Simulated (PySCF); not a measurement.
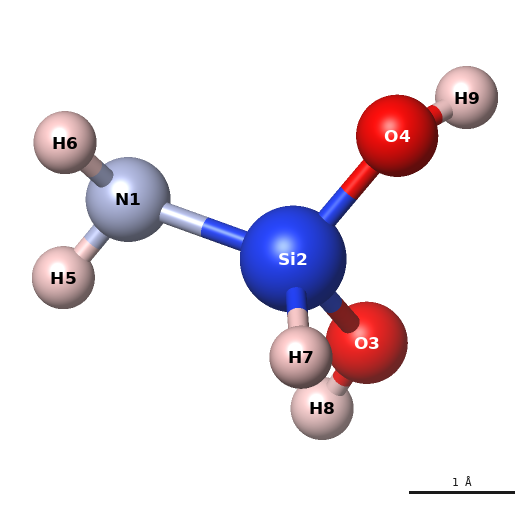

Atoms carry their numbers in the input. Geometry: a frame of a GFN2-xTB molecular-dynamics simulation, not a minimum.

**How are the neighbours of atom 2 arranged?**

Si2 has 4 neighbours (N1 at 1.79, O3 at 1.69, O4 at 1.56, H7 at 1.37 Å); the arrangement is tetrahedral.

**Describe the coordination of atom 3.**

O3 has 2 neighbours (Si2 at 1.69, H8 at 0.92 Å); the arrangement is bent.

**What is the geometry at O4?**

O4 has 2 neighbours (Si2 at 1.56, H9 at 0.93 Å); the arrangement is bent.

**Describe the coordination of atom 1.**

N1 has 3 neighbours (Si2 at 1.79, H5 at 0.99, H6 at 1.06 Å); the arrangement is trigonal pyramidal.

The PBE0/pcSseg-1 NMR shielding run behind this (9 atoms in its input) took 14 s (wall time) on one thread (processor not recorded).
